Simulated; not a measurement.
Cl3GeH3OSi (SMILES Cl[Si](Cl)(Cl)[O][GeH3])

```
atom    x (Å)    y (Å)    z (Å)
  Cl  -0.6887   0.6472   4.9236
  Cl   2.5664   0.7767   4.2448
  Cl   0.7936  -1.8632   3.3196
  Ge   1.0741   1.0109   0.4916
   O   0.3895   0.8953   2.1502
  Si   0.7383   0.1698   3.5522
   H   0.1070   1.9286  -0.2613
   H   1.1095  -0.4104  -0.0875
   H   2.4802   1.6137   0.6192
```

Geometry: PBE0-D4/def2-SVP.

Computed with isolated molecule in a Gaussian basis; Kohn-Sham density functional theory, functional PBE0.

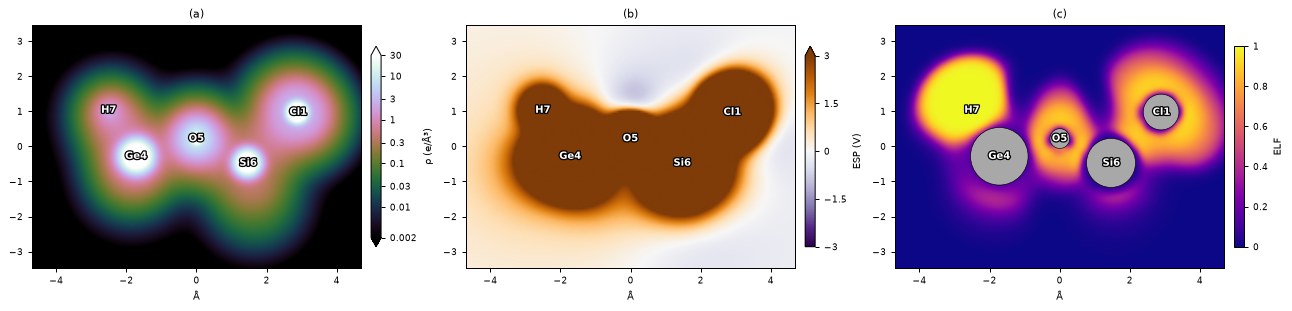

Figure 1. (a) electron density; (b) electrostatic potential; (c) ELF on the plane of atoms O5, Ge4 and H7. Grey discs cover the atomic cores in the ELF map.

Question: Describe what can be read from this map.

Answer:
- The plane passes through Cl, Ge, O, Si and H nuclei.
- Si–O (1.62 Å): ρ at the midpoint is about 1.2 e/Å³; the ELF peaks at about 0.85 between the atoms: a polar covalent bond.
- Ge–O (1.80 Å): the density is about 0.87 e/Å³ at the midpoint; the ELF peaks at about 0.85 in the valence shell of O, 0.6 Å from its nucleus, and is about 0.30 at the midpoint.
- Si–Cl (2.04 Å): the density is about 0.91 e/Å³ at the midpoint; the ELF peaks at about 0.90 between the atoms, as expected for a polar covalent bond.
- Ge–H (1.53 Å): the density is about 1.1 e/Å³ at the midpoint; the ELF climbs to about 1 towards the hydrogen.
- The ELF also peaks beside O5 and Cl1, away from the bonds: lone-pair regions.
- In this plane, outside the dense part of the molecule, the potential is most negative (−0.9 V) near O5.

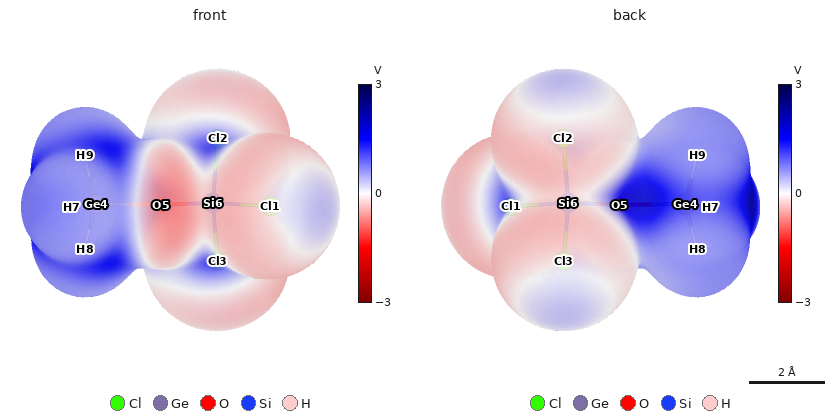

Figure 2. The molecular electrostatic potential painted on the density surface at 0.002 e/bohr³, seen from the front and from behind; red is negative and blue positive.

Question: Which sites attract a positive test charge, and which a negative one?

Answer: A positive charge is drawn to the negative regions and a negative charge to the positive ones. The most negative region (about −0.7 V) lies over O5, the most positive (about +2.1 V) over Ge4. Cl1 shows a σ-hole: about +0.4 V at the tip opposite its bond, against about −0.4 V on its flanks. Cl2 shows a σ-hole: about +0.4 V at the tip opposite its bond, against about −0.3 V on its flanks. Cl3 shows a σ-hole: about +0.3 V at the tip opposite its bond, against about −0.3 V on its flanks.

Question: What dipole moment does the calculation give?

Answer: Its dipole moment is 2.75 D.

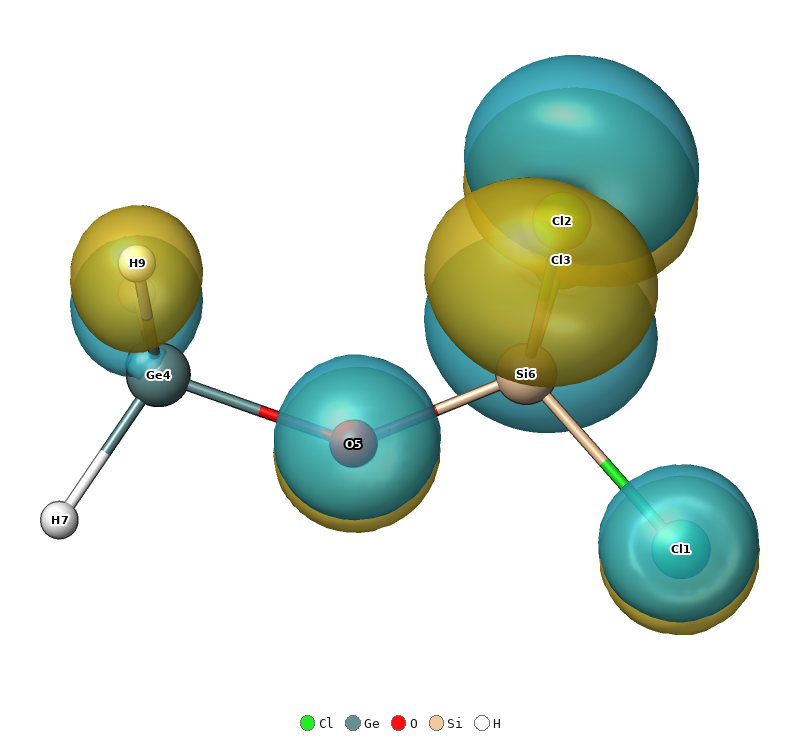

Figure 3. The HOMO at ±0.1 Å⁻³ᐟ² (yellow and cyan are the two phases), seen from one side.

Question: Where does this orbital lie, and at what energy?

Answer: Its weight (Hirshfeld) is mainly on Cl2 (about 35 %), Cl3 (about 35 %), O5 (about 15 %) and Cl1 (about 10 %); largely a combination of lone pairs on Cl2, Cl3, O5 and Cl1. Its energy is −9.25 eV.

Run time: the run behind this (9 atoms in its input) took 12 s of wall time on 2 threads of Arm Neoverse V2. Command: `dft run input.yaml --threads 2 --pin off --max-ram 6090MiB --events-out events.jsonl --progress --plain --runs-dir runs`. The host was shared with other jobs. The program was a development build.
